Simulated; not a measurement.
# AlFH4O: two geometries relaxed, part 2 of 2

Are the two ends of the reaction (ligand exchange) separate minima, and which lies lower? Each is relaxed from a guess. Meant to form: Al1–O5, H7–F2; to break: Al1–F2, H7–O5. The start is a guess near the saddle point, from which both ends are pulled out.

RKS PBE/6-31G*.

### 4 Pulling towards end B

Springs on the bonds that form and break draw the guess towards this end; the thresholds are loose.

input.yaml reads:

```yaml
crystal:
  periodic: [false, false, false]
  atoms:
    - { symbol: Al, position_ang: [0.0, 0.0, 0.0] }
    - { symbol: F, position_ang: [0.0, 0.0, 2.04] }
    - { symbol: H, position_ang: [1.351, 0.0, -0.78] }
    - { symbol: H, position_ang: [-1.351, 0.0, -0.78] }
    - { symbol: O, position_ang: [0.0869, -1.972, 0.6559] }
    - { symbol: H, position_ang: [-0.4595, -2.5566, 0.0397] }
    - { symbol: H, position_ang: [0.0526, -1.1932, 1.752] }
basis:
  gaussian: { orbitals: "6-31G*" }
hamiltonian:
  xc: pbe
relax:
  f_tol: 0.15
  max_steps: 25
  restrain:
    - { distance: [0, 4], at: 1.78, k: 30.0 }
    - { distance: [6, 1], at: 0.92, k: 30.0 }
    - { distance: [0, 1], at: 2.89, k: 30.0 }
    - { distance: [6, 4], at: 2.21, k: 30.0 }
```

Launch:

```console
$ dft run input.yaml --threads 1 --pin off --max-ram 2048MiB --backend cpu --events-out ev --progress --plain --runs-dir out
```

Standard output:

```text
Warning: RAYON_NUM_THREADS=1 ignored (pool sized by the plan → 1); use --threads N
The last accepted step is kept in <dir> (removed where the run ends without a failure and the disk answers)
Engine: dft, aarch64-unknown-linux-gnu
Functional definition: PBE
  parameter kappa = 0.804
  parameter beta = 0.06672455060314922
  exchange = pbe_x(kappa = kappa, mu = beta*pi^2/3)
  correlation = pbe_c(beta = beta)
655 factors; their error is unknown
mean field evaluation 1: about -11411.1024 eV, gradient 5.7e1 eV
mean field evaluation 2: about -11336.1967 eV, gradient 1.6e2 eV
mean field evaluation 4: about -11416.4246 eV, gradient 1.7e1 eV
mean field evaluation 8: about -11416.9378 eV, gradient 1.4e-1 eV
mean field evaluation 16: about -11416.9148 eV, gradient 2.0e-5 eV
mean field -11416.91478682 eV, -419.5638797528 hartree, gradient 2.0e-5 eV, S^2 0.000000; 0 other end points of the search recorded, 0 dependent functions left out
the calculation of the forces begins
reference -11416.91483059 eV, -419.5638813613 hartree; 17, 17 occupied and 40, 40 virtual orbitals, 655 factors
relax step   1: F+E_penalty+E_count = -11416.91478682 eV  Δ(F+E_penalty+E_count) = +0.000e0 eV  max|allowed force component| = 2.849e0 eV/Å  E_restraint = 24.83848890 eV  max|allowed force component, restraints' pulls added| = 2.454e1 eV/Å  Δτ_max = 0.0000 Å  (25 SCF iters, accepted)
  distance Al 0 - O 4 = 2.0800 Å
  distance H 6 - F 1 = 1.2286 Å
  distance Al 0 - F 1 = 2.0400 Å
  distance H 6 - O 4 = 1.3450 Å
these checks for a lower state are left out or cut short: starts, cluster_reference, orbital_swaps, neighbouring_geometries, increment
655 factors; their error is unknown
mean field -11416.86682998 eV, -419.5621173717 hartree, gradient 1.8e-5 eV, S^2 0.000000; 0 other end points of the search recorded, 0 dependent functions left out
the calculation of the forces begins
reference -11416.86687407 eV, -419.5621189916 hartree; 17, 17 occupied and 40, 40 virtual orbitals, 655 factors
relax step   2: F+E_penalty+E_count = -11416.86682998 eV  Δ(F+E_penalty+E_count) = +4.796e-2 eV  max|allowed force component| = 3.147e0 eV/Å  E_restraint = 9.79024500 eV  max|allowed force component, restraints' pulls added| = 1.534e1 eV/Å  Δτ_max = 0.1949 Å  (30 SCF iters, accepted)
  distance Al 0 - O 4 = 1.9582 Å
  distance H 6 - F 1 = 1.0827 Å
  distance Al 0 - F 1 = 2.3490 Å
  distance H 6 - O 4 = 1.6607 Å
these checks for a lower state are left out or cut short: starts, cluster_reference, orbital_swaps, neighbouring_geometries, increment
655 factors; their error is unknown
mean field evaluation 32: about -11416.9643 eV, gradient 2.1e-5 eV
mean field -11416.96428472 eV, -419.5656987670 hartree, gradient 2.1e-5 eV, S^2 0.000000; 0 other end points of the search recorded, 0 dependent functions left out
the calculation of the forces begins
reference -11416.96432931 eV, -419.5657004058 hartree; 17, 17 occupied and 40, 40 virtual orbitals, 655 factors
relax step   3: F+E_penalty+E_count = -11416.96428472 eV  Δ(F+E_penalty+E_count) = -9.745e-2 eV  max|allowed force component| = 2.712e0 eV/Å  E_restraint = 2.04150324 eV  max|allowed force component, restraints' pulls added| = 7.273e0 eV/Å  Δτ_max = 0.1947 Å  (30 SCF iters, accepted)
  distance Al 0 - O 4 = 1.8454 Å
  distance H 6 - F 1 = 0.9474 Å
  distance Al 0 - F 1 = 2.6193 Å
  distance H 6 - O 4 = 1.9696 Å
these checks for a lower state are left out or cut short: starts, cluster_reference, orbital_swaps, neighbouring_geometries, increment
655 factors; their error is unknown
mean field -11417.15518048 eV, -419.5727140569 hartree, gradient 2.6e-5 eV, S^2 0.000000; 0 other end points of the search recorded, 0 dependent functions left out
the calculation of the forces begins
reference -11417.15522507 eV, -419.5727156955 hartree; 17, 17 occupied and 40, 40 virtual orbitals, 655 factors
relax step   4: F+E_penalty+E_count = -11417.15518048 eV  Δ(F+E_penalty+E_count) = -1.909e-1 eV  max|allowed force component| = 1.408e0 eV/Å  E_restraint = 0.03300843 eV  max|allowed force component, restraints' pulls added| = 9.650e-1 eV/Å  Δτ_max = 0.1910 Å  (25 SCF iters, accepted)
  distance Al 0 - O 4 = 1.7605 Å
  distance H 6 - F 1 = 0.9305 Å
  distance Al 0 - F 1 = 2.8536 Å
  distance H 6 - O 4 = 2.1904 Å
these checks for a lower state are left out or cut short: starts, cluster_reference, orbital_swaps, neighbouring_geometries, increment
655 factors; their error is unknown
mean field -11417.26813172 eV, -419.5768649385 hartree, gradient 6.6e-6 eV, S^2 0.000000; 0 other end points of the search recorded, 0 dependent functions left out
the calculation of the forces begins
reference -11417.26817605 eV, -419.5768665676 hartree; 17, 17 occupied and 40, 40 virtual orbitals, 655 factors
relax step   5: F+E_penalty+E_count = -11417.26813172 eV  Δ(F+E_penalty+E_count) = -1.130e-1 eV  max|allowed force component| = 6.700e-1 eV/Å  E_restraint = 0.02256462 eV  max|allowed force component, restraints' pulls added| = 5.319e-1 eV/Å  Δτ_max = 0.1996 Å  (27 SCF iters, accepted)
  distance Al 0 - O 4 = 1.7652 Å
  distance H 6 - F 1 = 0.9432 Å
  distance Al 0 - F 1 = 2.8651 Å
  distance H 6 - O 4 = 2.1987 Å
these checks for a lower state are left out or cut short: starts, cluster_reference, orbital_swaps, neighbouring_geometries, increment
655 factors; their error is unknown
mean field -11417.27025432 eV, -419.5769429426 hartree, gradient 1.8e-5 eV, S^2 0.000000; 0 other end points of the search recorded, 0 dependent functions left out
the calculation of the forces begins
reference -11417.27029846 eV, -419.5769445646 hartree; 17, 17 occupied and 40, 40 virtual orbitals, 655 factors
relax step   6: F+E_penalty+E_count = -11417.27025432 eV  Δ(F+E_penalty+E_count) = -2.123e-3 eV  max|allowed force component| = 6.414e-1 eV/Å  E_restraint = 0.02107684 eV  max|allowed force component, restraints' pulls added| = 8.526e-1 eV/Å  Δτ_max = 0.1161 Å  (26 SCF iters, accepted)
  distance Al 0 - O 4 = 1.7689 Å
  distance H 6 - F 1 = 0.9519 Å
  distance Al 0 - F 1 = 2.8748 Å
  distance H 6 - O 4 = 2.2043 Å
these checks for a lower state are left out or cut short: starts, cluster_reference, orbital_swaps, neighbouring_geometries, increment
655 factors; their error is unknown
mean field -11417.27488521 eV, -419.5771131247 hartree, gradient 1.1e-5 eV, S^2 0.000000; 0 other end points of the search recorded, 0 dependent functions left out
the calculation of the forces begins
reference -11417.27492933 eV, -419.5771147460 hartree; 17, 17 occupied and 40, 40 virtual orbitals, 655 factors
relax step   7: F+E_penalty+E_count = -11417.27488521 eV  Δ(F+E_penalty+E_count) = -4.631e-3 eV  max|allowed force component| = 6.079e-1 eV/Å  E_restraint = 0.02615581 eV  max|allowed force component, restraints' pulls added| = 1.276e0 eV/Å  Δτ_max = 0.1239 Å  (26 SCF iters, rejected (line search))
  distance Al 0 - O 4 = 1.7709 Å
  distance H 6 - F 1 = 0.9566 Å
  distance Al 0 - F 1 = 2.8744 Å
  distance H 6 - O 4 = 2.2013 Å
these checks for a lower state are left out or cut short: starts, cluster_reference, orbital_swaps, neighbouring_geometries, increment
655 factors; their error is unknown
mean field evaluation 64: about -11417.2772 eV, gradient 8.2e-2 eV
mean field -11417.27723931 eV, -419.5771996362 hartree, gradient 1.1e-5 eV, S^2 0.000000; 0 other end points of the search recorded, 0 dependent functions left out
the calculation of the forces begins
reference -11417.27728347 eV, -419.5772012592 hartree; 17, 17 occupied and 40, 40 virtual orbitals, 655 factors
relax step   8: F+E_penalty+E_count = -11417.27723931 eV  Δ(F+E_penalty+E_count) = -6.985e-3 eV  max|allowed force component| = 7.060e-1 eV/Å  E_restraint = 0.01241534 eV  max|allowed force component, restraints' pulls added| = 1.186e-1 eV/Å  Δτ_max = 0.0619 Å  (25 SCF iters, accepted)
  distance Al 0 - O 4 = 1.7681 Å
  distance H 6 - F 1 = 0.9413 Å
  distance Al 0 - F 1 = 2.8766 Å
  distance H 6 - O 4 = 2.2028 Å
655 factors; their error is unknown
mean field -11417.27723931 eV, -419.5771996362 hartree, gradient 1.1e-5 eV, S^2 0.000000; 1 other end points of the search recorded, 0 dependent functions left out
the calculation of the forces begins
reference -11417.27728347 eV, -419.5772012592 hartree; 17, 17 occupied and 40, 40 virtual orbitals, 655 factors
Total energy: -11417.27728347 eV, -419.5772012592 hartree
Atom 0 at     0.026816    -0.422080    -0.468428 Å, force     0.010001    -0.205715     0.425608 eV/Å
Atom 1 at    -0.043808    -0.117176     2.391086 Å, force    -0.131046     0.526814    -0.276109 eV/Å
Atom 2 at     1.419641     0.311370    -0.702729 Å, force     0.021568     0.005939     0.027065 eV/Å
Atom 3 at    -1.401387     0.083570    -0.988791 Å, force    -0.016989    -0.023908     0.024129 eV/Å
Atom 4 at     0.152417    -2.033951     0.247340 Å, force    -0.002964     0.398912     0.120952 eV/Å
Atom 5 at    -0.681444    -2.541191     0.256254 Å, force    -0.014276     0.004007     0.008214 eV/Å
Atom 6 at     0.207766    -1.002342     2.192868 Å, force     0.133705    -0.706050    -0.329859 eV/Å
Dipole moment:    -0.210342    -0.306909    -0.062791 e Å
```

Wall time 12 s (1 thread of Arm Neoverse V2, shared host); peak memory 0.12 GiB.

Step by step:

```
step  energy from step 1 (eV)  largest force component (eV/Å)
   1                   0.0000                          2.8488
   2                   0.0480                          3.1467
   3                  -0.0495                          2.7121
   4                  -0.2404                          1.4076
   5                  -0.3533                          0.6700
   6                  -0.3555                          0.6414
  7x                  -0.3601                          0.6079
   8                  -0.3625                          0.7060
```

Step 1 is the start. 1 step was tried and not accepted (marked x). Energies and forces in the table leave out the springs, which the log lists apart; the run stops on the force with the springs' pull added.

After: Bond lengths: Al1–H3 1.591 Å, Al1–H4 1.602 Å, Al1–O5 1.768 Å, O5–H6 0.976 Å, F2–H7 0.941 Å. Angles: H3–Al1–H4 125.9°, H3–Al1–O5 114.7°, H4–Al1–O5 118.9°, Al1–O5–H6 114.6°.

Pairs that crossed the distance rule for bonds on the way: came closer F2–H7; moved apart Al1–F2.

### 5 End point B

It starts where the restrained run ended.

input.yaml reads:

```yaml
crystal:
  periodic: [false, false, false]
  atoms:
    - { symbol: Al, position_ang: [0.026816, -0.42208, -0.468428] }
    - { symbol: F, position_ang: [-0.043808, -0.117176, 2.391086] }
    - { symbol: H, position_ang: [1.419641, 0.31137, -0.702729] }
    - { symbol: H, position_ang: [-1.401387, 0.08357, -0.988791] }
    - { symbol: O, position_ang: [0.152417, -2.033951, 0.24734] }
    - { symbol: H, position_ang: [-0.681444, -2.541191, 0.256254] }
    - { symbol: H, position_ang: [0.207766, -1.002342, 2.192868] }
basis:
  gaussian: { orbitals: "6-31G*" }
hamiltonian:
  xc: pbe
relax:
  f_tol: 0.03
  max_steps: 50
```

Launch:

```console
$ dft run input.yaml --threads 1 --pin off --max-ram 2048MiB --backend cpu --events-out ev --progress --plain --runs-dir out
```

Standard output, cut to the lines that bear on the results:

```text
Warning: RAYON_NUM_THREADS=1 ignored (pool sized by the plan → 1); use --threads N
[...]
[... 1 set-up line as earlier in the session ...]
[...]
655 factors; their error is unknown
[...]
mean field -11417.27723527 eV, -419.5771994876 hartree, gradient 2.8e-5 eV, S^2 0.000000; 0 other end points of the search recorded, 0 dependent functions left out
[...]
reference -11417.27727938 eV, -419.5772011087 hartree; 17, 17 occupied and 40, 40 virtual orbitals, 655 factors
relax step   1: F+E_penalty+E_count = -11417.27723527 eV  Δ(F+E_penalty+E_count) = +0.000e0 eV  max|allowed force component| = 7.061e-1 eV/Å  Δτ_max = 0.0000 Å  (24 SCF iters, accepted)
[...]
relax step   4: F+E_penalty+E_count = -11417.85256568 eV  Δ(F+E_penalty+E_count) = -1.671e-1 eV  max|allowed force component| = 9.274e-1 eV/Å  Δτ_max = 0.1949 Å  (27 SCF iters, accepted)
[...]
mean field -11418.64993389 eV, -419.6276452317 hartree, gradient 1.6e-5 eV, S^2 0.000000; 1 other end points of the search recorded, 0 dependent functions left out
[...]
reference -11418.64997975 eV, -419.6276469167 hartree; 17, 17 occupied and 40, 40 virtual orbitals, 655 factors
Total energy: -11418.64997975 eV, -419.6276469167 hartree
Atom 0 at     0.064880    -0.040119     0.046295 Å, force    -0.005677     0.009698    -0.016060 eV/Å
Atom 1 at    -0.032709     0.279143     1.723864 Å, force     0.000905    -0.004029     0.006139 eV/Å
Atom 2 at     1.461457     0.309590    -0.652226 Å, force     0.004144    -0.003391     0.002564 eV/Å
Atom 3 at    -1.341433    -0.036256    -0.740327 Å, force     0.000377    -0.005152     0.003180 eV/Å
Atom 4 at     0.147347    -2.012141     0.604519 Å, force    -0.000763     0.005195     0.000409 eV/Å
Atom 5 at    -0.698711    -2.457691     0.383878 Å, force     0.000661     0.002907    -0.000079 eV/Å
Atom 6 at     0.079170    -1.764326     1.561596 Å, force     0.000353    -0.005229     0.003847 eV/Å
Dipole moment:    -0.258753    -0.698163     0.122701 e Å
```

Wall time 23 s (1 thread of Arm Neoverse V2, shared host); peak memory 0.12 GiB.

Step by step:

```
step  energy from step 1 (eV)  largest force component (eV/Å)
   1                   0.0000                          0.7061
   2                  -0.1806                          0.5410
   3                  -0.4082                          0.7511
   4                  -0.5753                          0.9274
   5                  -0.6643                          0.7769
   6                  -0.7503                          1.3607
   7                  -0.7966                          3.4853
   8                  -1.1742                          1.0167
   9                  -1.3037                          0.6436
  10                  -1.3572                          0.3925
  11                  -1.3684                          0.0798
  12                  -1.3695                          0.1827
  13                  -1.3706                          0.1063
 14x                  -1.3698                          0.0754
  15                  -1.3727                          0.0161
```

Step 1 is the start. 1 step was tried and not accepted (marked x).

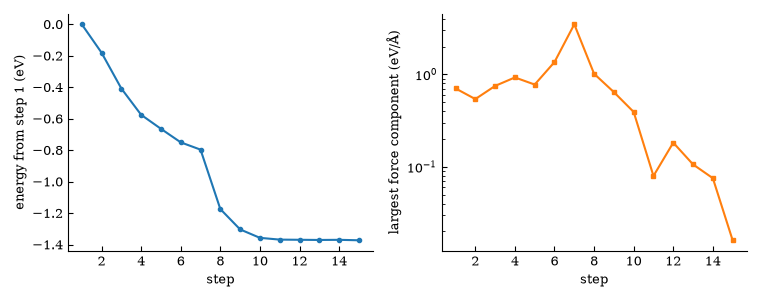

How energy and force went from step to step.

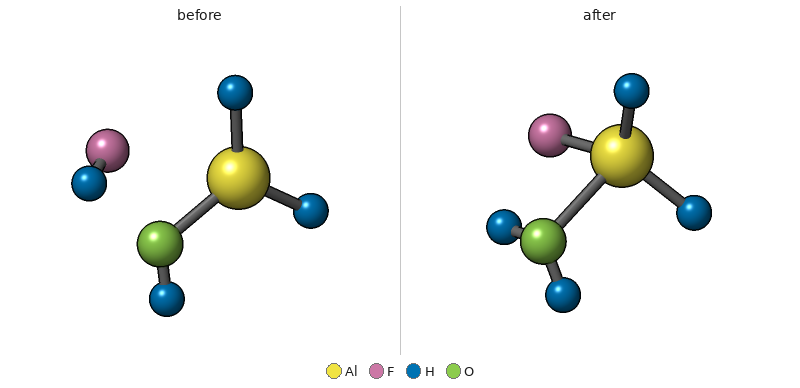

Before and after, at one scale.

After: Bond lengths: Al1–F2 1.710 Å, Al1–H3 1.600 Å, Al1–H4 1.611 Å, Al1–O5 2.051 Å, O5–H6 0.981 Å, O5–H7 0.991 Å. Angles: F2–Al1–H3 115.9°, F2–Al1–H4 115.4°, F2–Al1–O5 85.1°, H3–Al1–H4 123.2°, H3–Al1–O5 107.1°, H4–Al1–O5 99.8°, Al1–O5–H6 109.9°, Al1–O5–H7 91.1°, H6–O5–H7 105.7°.

Pairs that crossed the distance rule for bonds on the way: came closer Al1–F2, O5–H7; moved apart F2–H7.

### 6 Outcome

This closing draws on all 2 parts.

| quantity | value |
| --- | --- |
| end A | 7 moves, 0.586 eV lower |
| end B | 13 moves, 1.373 eV lower |
| largest difference between the ends | 0.01 Å |
| end B relative to end A | -0.000 eV |

The two relaxations end at one structure, within 0.01 Å: no second minimum was found from this start, which doesn't rule one out.
